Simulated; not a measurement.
# Ta₄Mo: geometry relaxation (part 1 of 3)

Ta₄Mo (P4/mmm, 5 atoms in the cell), computed with DFT PBE, scalar-relativistic, plane waves, PAW, no spin polarisation.

The structure was made by a generator, so it may or may not be a known phase.

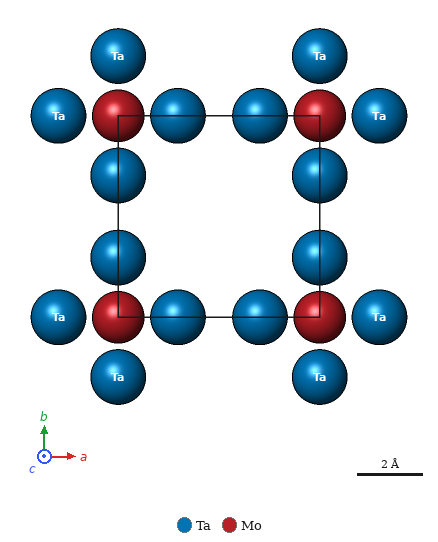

**Figure 1.** The structure as given in the input (spheres-only view of the cell of the calculation, along the c axis).

### Summary

```csv
quantity,value
outcome,converged
space group (tolerance 0.01 Å),P4/mmm (123)
electrons treated,66
free energy,−44674.4264 eV
Fermi energy,8.890 eV
gap on the k-point mesh,none (metallic)
pressure,−0.05 GPa
final volume,155.88 Å³
largest force (length of the vector) at the end,0.034 eV/Å
final cell,"a = 7.796 Å, b = 7.796 Å, c = 2.565 Å, α = 90.00°, β = 90.00°, γ = 90.00°"
hardware,"1 thread of Intel Xeon @ 2.50GHz (Skylake/Cascade Lake), 128 GiB of memory available, shared host"
wall time,2.3 min
peak memory,0.55 GiB
```

Spin–orbit coupling is left out, which matters for Ta.

### Input file
```yaml
crystal:
  lattice:
    - [6.21905612, 0.0, 0.0]
    - [0.0, 6.21905612, 0.0]
    - [0.0, 0.0, 2.13663448]
  atoms:
    - { symbol: Ta, position: [0.70358069, 0.0, 0.5] }
    - { symbol: Ta, position: [0.29641931, 0.0, 0.5] }
    - { symbol: Ta, position: [0.0, 0.70358069, 0.5] }
    - { symbol: Ta, position: [0.0, 0.29641931, 0.5] }
    - { symbol: Mo, position: [0.0, 0.0, 0.5] }
basis:
  ecutwfc: 420
kpoints:
  mp_grid: { grid: [4, 4, 8] }
hamiltonian:
  xc: pbe
scf:
  occupations: { method: gaussian, width: 0.1 }
  lower_state_search: "off"
output:
  forces: true
  stress: true
  eigenvalues: true
relax:
  adjacent_minimum: "off"
  f_tol: 0.04
  max_steps: 70
  cell: { stress_tol: 0.4 }
```

Launched with:
```bash
dft run input.yaml --threads 1 --pin off --max-ram 2560MiB --backend cpu --events-out ev --progress --plain --runs-dir out
```

### Output
```
Engine: dft, x86_64-unknown-linux-gnu
Pseudopotentials: kind: paw
Pseudopotential: Ta, paw, valence charge 13, recommended cutoff 420 eV (normal), Ta.paw
Pseudopotential: Mo, paw, valence charge 14, recommended cutoff 420 eV (normal), Mo.paw
Functional definition: PBE
  parameter kappa = 0.804
  parameter beta = 0.06672455060314922
  exchange = pbe_x(kappa = kappa, mu = beta*pi^2/3)
  correlation = pbe_c(beta = beta)
Crystal: 5 atoms, lattice volume = 82.638 Å³
Basis set: ecut = 420 eV, 1627 PW (Γ), exchange–correlation on 90×90×30 points (8 copies of the dense FFT grid, shifted against one another)
Bands: 40, of which v1, the nominal top of the filled ones, is band 33 counted from 1 (32 counted from 0)
Symmetry: 16 space group operations
Space group: P4/mmm (ITA 123), of the structure as read, at distance tolerance 4.4e-5 Å
k-points: 30 of 128
Non-local potential: Ta, projectors of the file, l = 0: 3, l = 1: 2, l = 2: 2, l = 3: 1
Non-local potential: Mo, projectors of the file, l = 0: 3, l = 1: 2, l = 2: 2, l = 3: 1
PAW form: soft (Blöchl's): semilocal exchange-correlation on the pseudo side does not see the compensation charge
PAW one-centre angular grid: Ta, 590 points (default); XC on 64 Gauss nodes
PAW one-centre angular grid: Mo, 590 points (default); XC on 64 Gauss nodes
Initial density: superposition of atomic densities (neutral atoms: chi_scale 0, normalization atom), corrected by the library's trained network
Initial wavefunctions: pseudopotential atomic-orbital guess
Functional: x = pbe(κ = 0.804, μ = 0.2195149727645171), c = pbe(β = 0.06672455060314922)
SCF iter   1: F=—  HF=-44641.007630 eV  |F-HF|=—  |Δ(HF+E_count)|=         —  Δρ=1.35e-1  dr2=3.84e1  ethr=1.77e-3  ⟨swp⟩=9.4  Hψ=6506  notcnv=0  defer=3
preconditioner: auto → LDOS  [metal: Δε(μ)=0.012 eV  Ē_g=7.392 eV  σ=0.100 eV  W_gap=0.07  n_scr=20 (ndim 8)  ℏωp=20.8 eV  f_vac=0.174  D(μ)=6.79/eV (n_scr^D=86)  β→1.0]
SCF iter   2: F=—  HF=-44635.449868 eV  |F-HF|=—  |Δ(HF+E_count)|=    5.56e0  Δρ=4.84e-2  dr2=2.21e0  ethr=1.77e-3  ⟨swp⟩=4.7  Hψ=3389  notcnv=0  defer=45
SCF iter   3: F=—  HF=-44635.246854 eV  |F-HF|=—  |Δ(HF+E_count)|=   2.03e-1  Δρ=2.09e-2  dr2=1.10e0  ethr=1.77e-3  ⟨swp⟩=4.1  Hψ=2793  notcnv=0  defer=41
SCF iter   4: F=—  HF=-44635.123582 eV  |F-HF|=—  |Δ(HF+E_count)|=   1.23e-1  Δρ=1.04e-2  dr2=1.99e-1  ethr=1.66e-3  ⟨swp⟩=3.6  Hψ=2279  notcnv=0  defer=41
SCF iter   5: F=—  HF=-44635.087417 eV  |F-HF|=—  |Δ(HF+E_count)|=   3.62e-2  Δρ=2.63e-3  dr2=3.21e-3  ethr=3.02e-4  ⟨swp⟩=2.3  Hψ=2058  notcnv=0  defer=40
SCF iter   6: F=—  HF=-44635.087752 eV  |F-HF|=—  |Δ(HF+E_count)|=   3.35e-4  Δρ=6.98e-4  dr2=1.83e-4  ethr=4.87e-6  ⟨swp⟩=3.4  Hψ=2552  notcnv=0  defer=40
SCF iter   7: F=—  HF=-44635.087802 eV  |F-HF|=—  |Δ(HF+E_count)|=   4.91e-5  Δρ=2.08e-4  dr2=1.23e-5  ethr=2.78e-7  ⟨swp⟩=2.1  Hψ=2024  notcnv=0  defer=40
SCF iter   8: F=—  HF=-44635.087519 eV  |F-HF|=—  |Δ(HF+E_count)|=   2.82e-4  Δρ=4.15e-5  dr2=6.75e-7  ethr=1.86e-8  ⟨swp⟩=2.7  Hψ=2134  notcnv=0  defer=40
SCF iter   9: F=-44635.087520 eV  HF=-44635.087520 eV  |F-HF|=3.97e-9  |Δ(HF+E_count)|=   3.44e-7  Δρ=8.16e-6  dr2=4.19e-8  ethr=1.52e-10  ⟨swp⟩=16.5  Hψ=7449  notcnv=0
SCF 1 converged in 9 iterations: F = -44635.087520 eV  dr2 = 4.19e-8
  greatest PAW one-centre occupation: 1.036 electrons in one spin orbital (limit 2), on the Mo atom at site 4 (counted from 0), in its partial waves of l = 1
relax step   1: F+E_penalty+E_count = -44635.08751982 eV  Δ(F+E_penalty+E_count) = +0.000e0 eV  max|allowed force component| = 3.039e1 eV/Å  Δτ_max = 0.0000 Å  P = +251.906 GPa  Ω = 82.638 Å³  (9 SCF iters, dr2 threshold 1.00e-7 eV, accepted)
Crystal: 5 atoms, lattice volume = 93.840 Å³
Basis set: ecut = 420 eV, 1843 PW (Γ), exchange–correlation on 90×90×30 points (8 copies of the dense FFT grid, shifted against one another)
Initial density: handed on by an earlier stage of this run
Initial wavefunctions: those handed on with the density
SCF iter   1: F=—  HF=-44662.726698 eV  |F-HF|=—  |Δ(HF+E_count)|=         —  Δρ=8.39e-2  dr2=2.92e1  ethr=3.10e-3  ⟨swp⟩=9.4  Hψ=5762  notcnv=0
preconditioner: auto → LDOS  [metal: Δε(μ)=0.018 eV  Ē_g=5.384 eV  σ=0.100 eV  W_gap=0.10  n_scr=20 (ndim 8)  ℏωp=19.5 eV  f_vac=0.162  D(μ)=2.61/eV (n_scr^D=20)  β→1.0]
SCF iter   2: F=—  HF=-44663.149650 eV  |F-HF|=—  |Δ(HF+E_count)|=   4.23e-1  Δρ=8.78e-2  dr2=2.79e1  ethr=3.10e-3  ⟨swp⟩=5.0  Hψ=3719  notcnv=0  defer=40
SCF iter   3: F=—  HF=-44659.319930 eV  |F-HF|=—  |Δ(HF+E_count)|=    3.83e0  Δρ=1.71e-2  dr2=8.74e-1  ethr=3.10e-3  ⟨swp⟩=4.2  Hψ=2918  notcnv=0  defer=41
SCF iter   4: F=—  HF=-44659.211829 eV  |F-HF|=—  |Δ(HF+E_count)|=   1.08e-1  Δρ=2.02e-3  dr2=4.03e-3  ethr=1.32e-3  ⟨swp⟩=2.9  Hψ=1965  notcnv=0  defer=49
SCF iter   5: F=—  HF=-44659.212841 eV  |F-HF|=—  |Δ(HF+E_count)|=   1.01e-3  Δρ=5.66e-4  dr2=3.52e-4  ethr=6.10e-6  ⟨swp⟩=3.1  Hψ=2304  notcnv=0  defer=45
SCF iter   6: F=—  HF=-44659.213020 eV  |F-HF|=—  |Δ(HF+E_count)|=   1.79e-4  Δρ=1.71e-4  dr2=4.82e-5  ethr=5.33e-7  ⟨swp⟩=3.0  Hψ=2317  notcnv=0  defer=45
SCF iter   7: F=—  HF=-44659.213012 eV  |F-HF|=—  |Δ(HF+E_count)|=   7.52e-6  Δρ=4.40e-5  dr2=1.65e-6  ethr=7.31e-8  ⟨swp⟩=2.3  Hψ=2038  notcnv=0  defer=45
SCF iter   8: F=-44659.213013 eV  HF=-44659.213013 eV  |F-HF|=5.67e-8  |Δ(HF+E_count)|=   2.63e-7  Δρ=1.32e-5  dr2=1.65e-7  ethr=7.58e-10  ⟨swp⟩=15.4  Hψ=6633  notcnv=0
SCF 2 converged in 8 iterations: F = -44659.213013 eV  dr2 = 1.65e-7
  greatest PAW one-centre occupation: 1.009 electrons in one spin orbital (limit 2), on the Mo atom at site 4 (counted from 0), in its partial waves of l = 1
relax step   2: F+E_penalty+E_count = -44659.21301261 eV  Δ(F+E_penalty+E_count) = -2.413e1 eV  max|allowed force component| = 7.264e0 eV/Å  Δτ_max = 0.1585 Å  P = +121.348 GPa  Ω = 93.840 Å³  energy of the carried Pulay correction = -1.053e-2 eV  (8 SCF iters, dr2 threshold 5.00e-7 eV, accepted)
Crystal: 5 atoms, lattice volume = 107.231 Å³
Basis set: ecut = 420 eV, 2071 PW (Γ), exchange–correlation on 90×90×30 points (8 copies of the dense FFT grid, shifted against one another)
iter 1 solved again at ethr=1.17e-3 eV; its pass at ethr=3.10e-3 eV (dr2=7.71e-1 eV) is discarded
SCF iter   1: F=—  HF=-44667.399894 eV  |F-HF|=—  |Δ(HF+E_count)|=         —  Δρ=1.36e-2  dr2=7.62e-1  ethr=1.17e-3  ⟨swp⟩=1.0  Hψ=6882  notcnv=0
preconditioner: auto → LDOS  [metal: Δε(μ)=0.017 eV  Ē_g=4.756 eV  σ=0.100 eV  W_gap=0.09  n_scr=20 (ndim 8)  ℏωp=18.3 eV  f_vac=0.173  D(μ)=6.29/eV (n_scr^D=54)  β→1.0]
SCF iter   2: F=—  HF=-44667.234983 eV  |F-HF|=—  |Δ(HF+E_count)|=   1.65e-1  Δρ=7.13e-3  dr2=4.37e-2  ethr=1.15e-3  ⟨swp⟩=3.3  Hψ=1967  notcnv=0
SCF iter   3: F=—  HF=-44667.239693 eV  |F-HF|=—  |Δ(HF+E_count)|=   4.71e-3  Δρ=2.81e-3  dr2=2.85e-2  ethr=6.62e-5  ⟨swp⟩=2.8  Hψ=2635  notcnv=0  defer=39
SCF iter   4: F=—  HF=-44667.234166 eV  |F-HF|=—  |Δ(HF+E_count)|=   5.53e-3  Δρ=9.12e-4  dr2=1.91e-3  ethr=4.32e-5  ⟨swp⟩=2.1  Hψ=1838  notcnv=0  defer=39
SCF iter   5: F=—  HF=-44667.233715 eV  |F-HF|=—  |Δ(HF+E_count)|=   4.51e-4  Δρ=1.95e-4  dr2=8.15e-5  ethr=2.89e-6  ⟨swp⟩=3.0  Hψ=2129  notcnv=0  defer=39
SCF iter   6: F=—  HF=-44667.233958 eV  |F-HF|=—  |Δ(HF+E_count)|=   2.43e-4  Δρ=3.82e-5  dr2=1.53e-6  ethr=1.23e-7  ⟨swp⟩=2.4  Hψ=1578  notcnv=0  defer=39
SCF iter   7: F=-44667.233960 eV  HF=-44667.233960 eV  |F-HF|=2.04e-8  |Δ(HF+E_count)|=   1.47e-6  Δρ=7.95e-6  dr2=5.59e-8  ethr=7.58e-10  ⟨swp⟩=11.8  Hψ=5980  notcnv=0
SCF 3 converged in 7 iterations: F = -44667.233960 eV  dr2 = 5.59e-8
  greatest PAW one-centre occupation: 1.000 electrons in one spin orbital (limit 2), on the Mo atom at site 4 (counted from 0), in its partial waves of l = 1
relax step   3: F+E_penalty+E_count = -44667.23395964 eV  Δ(F+E_penalty+E_count) = -8.021e0 eV  max|allowed force component| = 3.279e0 eV/Å  Δτ_max = 0.0197 Å  P = +65.982 GPa  Ω = 107.231 Å³  energy of the carried Pulay correction = -2.150e-2 eV  (7 SCF iters, dr2 threshold 5.00e-7 eV, accepted)
Crystal: 5 atoms, lattice volume = 121.779 Å³
Basis set: ecut = 420 eV, 2381 PW (Γ), exchange–correlation on 90×90×30 points (8 copies of the dense FFT grid, shifted against one another)
iter 1 solved again at ethr=6.55e-4 eV; its pass at ethr=3.10e-3 eV (dr2=4.32e-1 eV) is discarded
SCF iter   1: F=—  HF=-44671.791921 eV  |F-HF|=—  |Δ(HF+E_count)|=         —  Δρ=1.01e-2  dr2=4.27e-1  ethr=6.55e-4  ⟨swp⟩=1.1  Hψ=6733  notcnv=0
preconditioner: auto → LDOS  [metal: Δε(μ)=0.012 eV  Ē_g=4.182 eV  σ=0.100 eV  W_gap=0.07  n_scr=20 (ndim 8)  ℏωp=17.2 eV  f_vac=0.176  D(μ)=5.57/eV (n_scr^D=54)  β→1.0]
SCF iter   2: F=—  HF=-44671.678796 eV  |F-HF|=—  |Δ(HF+E_count)|=   1.13e-1  Δρ=5.12e-3  dr2=2.75e-2  ethr=6.47e-4  ⟨swp⟩=2.9  Hψ=1882  notcnv=0
SCF iter   3: F=—  HF=-44671.681818 eV  |F-HF|=—  |Δ(HF+E_count)|=   3.02e-3  Δρ=1.65e-3  dr2=9.15e-3  ethr=4.17e-5  ⟨swp⟩=2.3  Hψ=2325  notcnv=0  defer=1
SCF iter   4: F=—  HF=-44671.679981 eV  |F-HF|=—  |Δ(HF+E_count)|=   1.84e-3  Δρ=6.70e-4  dr2=1.32e-3  ethr=1.39e-5  ⟨swp⟩=2.0  Hψ=1850  notcnv=0  defer=1
SCF iter   5: F=—  HF=-44671.679643 eV  |F-HF|=—  |Δ(HF+E_count)|=   3.38e-4  Δρ=1.52e-4  dr2=4.20e-5  ethr=2.00e-6  ⟨swp⟩=2.9  Hψ=2292  notcnv=0  defer=1
SCF iter   6: F=—  HF=-44671.679637 eV  |F-HF|=—  |Δ(HF+E_count)|=   6.65e-6  Δρ=5.31e-5  dr2=6.10e-6  ethr=6.37e-8  ⟨swp⟩=2.2  Hψ=1594  notcnv=0  defer=1
SCF iter   7: F=-44671.679639 eV  HF=-44671.679639 eV  |F-HF|=1.89e-7  |Δ(HF+E_count)|=   2.08e-6  Δρ=1.33e-5  dr2=1.75e-7  ethr=7.58e-10  ⟨swp⟩=8.2  Hψ=6046  notcnv=0
SCF 4 converged in 7 iterations: F = -44671.679639 eV  dr2 = 1.75e-7
  greatest PAW one-centre occupation: 0.999 electrons in one spin orbital (limit 2), on the Ta atom at site 3 (counted from 0), in its partial waves of l = 0
relax step   4: F+E_penalty+E_count = -44671.67963879 eV  Δ(F+E_penalty+E_count) = -4.446e0 eV  max|allowed force component| = 1.348e0 eV/Å  Δτ_max = 0.0135 Å  P = +32.077 GPa  Ω = 121.779 Å³  energy of the carried Pulay correction = -3.182e-2 eV  (7 SCF iters, dr2 threshold 5.00e-7 eV, accepted)
Crystal: 5 atoms, lattice volume = 138.401 Å³
Basis set: ecut = 420 eV, 2705 PW (Γ), exchange–correlation on 90×90×30 points (8 copies of the dense FFT grid, shifted against one another)
iter 1 solved again at ethr=5.31e-4 eV; its pass at ethr=3.10e-3 eV (dr2=3.51e-1 eV) is discarded
SCF iter   1: F=—  HF=-44673.859179 eV  |F-HF|=—  |Δ(HF+E_count)|=         —  Δρ=9.17e-3  dr2=3.47e-1  ethr=5.31e-4  ⟨swp⟩=1.1  Hψ=6602  notcnv=0
preconditioner: auto → LDOS  [metal: Δε(μ)=0.003 eV  Ē_g=3.696 eV  σ=0.100 eV  W_gap=0.02  n_scr=20 (ndim 8)  ℏωp=16.1 eV  f_vac=0.195  D(μ)=5.97/eV (n_scr^D=54)  β→1.0]
SCF iter   2: F=—  HF=-44673.771355 eV  |F-HF|=—  |Δ(HF+E_count)|=   8.78e-2  Δρ=5.78e-3  dr2=6.78e-2  ethr=5.26e-4  ⟨swp⟩=2.8  Hψ=1852  notcnv=0
SCF iter   3: F=—  HF=-44673.768434 eV  |F-HF|=—  |Δ(HF+E_count)|=   2.92e-3  Δρ=1.66e-3  dr2=1.14e-2  ethr=1.03e-4  ⟨swp⟩=2.0  Hψ=1715  notcnv=0
SCF iter   4: F=—  HF=-44673.766710 eV  |F-HF|=—  |Δ(HF+E_count)|=   1.72e-3  Δρ=6.53e-4  dr2=1.63e-3  ethr=1.73e-5  ⟨swp⟩=2.3  Hψ=1880  notcnv=0
SCF iter   5: F=—  HF=-44673.766323 eV  |F-HF|=—  |Δ(HF+E_count)|=   3.87e-4  Δρ=1.44e-4  dr2=4.97e-5  ethr=2.47e-6  ⟨swp⟩=2.4  Hψ=1869  notcnv=0
SCF iter   6: F=—  HF=-44673.766014 eV  |F-HF|=—  |Δ(HF+E_count)|=   3.09e-4  Δρ=4.55e-5  dr2=3.64e-6  ethr=7.53e-8  ⟨swp⟩=2.2  Hψ=1690  notcnv=0
SCF iter   7: F=-44673.766017 eV  HF=-44673.766016 eV  |F-HF|=4.01e-7  |Δ(HF+E_count)|=   2.76e-6  Δρ=1.42e-5  dr2=2.22e-7  ethr=7.58e-10  ⟨swp⟩=9.9  Hψ=5665  notcnv=0
SCF 5 converged in 7 iterations: F = -44673.766017 eV  dr2 = 2.22e-7
  greatest PAW one-centre occupation: 0.999 electrons in one spin orbital (limit 2), on the Mo atom at site 4 (counted from 0), in its partial waves of l = 0
relax step   5: F+E_penalty+E_count = -44673.76601669 eV  Δ(F+E_penalty+E_count) = -2.086e0 eV  max|allowed force component| = 5.767e-1 eV/Å  Δτ_max = 0.0048 Å  P = +9.997 GPa  Ω = 138.401 Å³  energy of the carried Pulay correction = -4.199e-2 eV  (7 SCF iters, dr2 threshold 5.00e-7 eV, accepted)
Crystal: 5 atoms, lattice volume = 152.861 Å³
Basis set: ecut = 420 eV, 3029 PW (Γ), exchange–correlation on 90×90×30 points (8 copies of the dense FFT grid, shifted against one another)
iter 1 solved again at ethr=1.77e-4 eV; its pass at ethr=3.10e-3 eV (dr2=1.17e-1 eV) is discarded
SCF iter   1: F=—  HF=-44674.156772 eV  |F-HF|=—  |Δ(HF+E_count)|=         —  Δρ=5.57e-3  dr2=1.14e-1  ethr=1.77e-4  ⟨swp⟩=1.8  Hψ=6229  notcnv=0
preconditioner: auto → LDOS  [metal: Δε(μ)=0.005 eV  Ē_g=3.340 eV  σ=0.100 eV  W_gap=0.03  n_scr=24 (ndim 8)  ℏωp=15.3 eV  f_vac=0.203  D(μ)=9.62/eV (n_scr^D=98)  β→1.0]
SCF iter   2: F=—  HF=-44674.127284 eV  |F-HF|=—  |Δ(HF+E_count)|=   2.95e-2  Δρ=2.33e-3  dr2=6.96e-3  ethr=1.73e-4  ⟨swp⟩=2.0  Hψ=1735  notcnv=0
SCF iter   3: F=—  HF=-44674.128840 eV  |F-HF|=—  |Δ(HF+E_count)|=   1.56e-3  Δρ=8.60e-4  dr2=3.08e-3  ethr=1.05e-5  ⟨swp⟩=2.1  Hψ=2169  notcnv=0
SCF iter   4: F=—  HF=-44674.128179 eV  |F-HF|=—  |Δ(HF+E_count)|=   6.61e-4  Δρ=1.94e-4  dr2=6.84e-5  ethr=4.67e-6  ⟨swp⟩=2.0  Hψ=1577  notcnv=0
SCF iter   5: F=—  HF=-44674.127989 eV  |F-HF|=—  |Δ(HF+E_count)|=   1.90e-4  Δρ=6.73e-5  dr2=7.81e-6  ethr=1.04e-7  ⟨swp⟩=2.9  Hψ=2320  notcnv=0
SCF iter   6: F=—  HF=-44674.127990 eV  |F-HF|=—  |Δ(HF+E_count)|=   1.49e-6  Δρ=2.03e-5  dr2=1.01e-6  ethr=1.18e-8  ⟨swp⟩=2.0  Hψ=2076  notcnv=0
SCF iter   7: F=-44674.127991 eV  HF=-44674.127991 eV  |F-HF|=1.03e-7  |Δ(HF+E_count)|=   6.15e-7  Δρ=8.66e-6  dr2=1.86e-7  ethr=7.58e-10  ⟨swp⟩=8.3  Hψ=5207  notcnv=0
SCF 6 converged in 7 iterations: F = -44674.127991 eV  dr2 = 1.86e-7
```
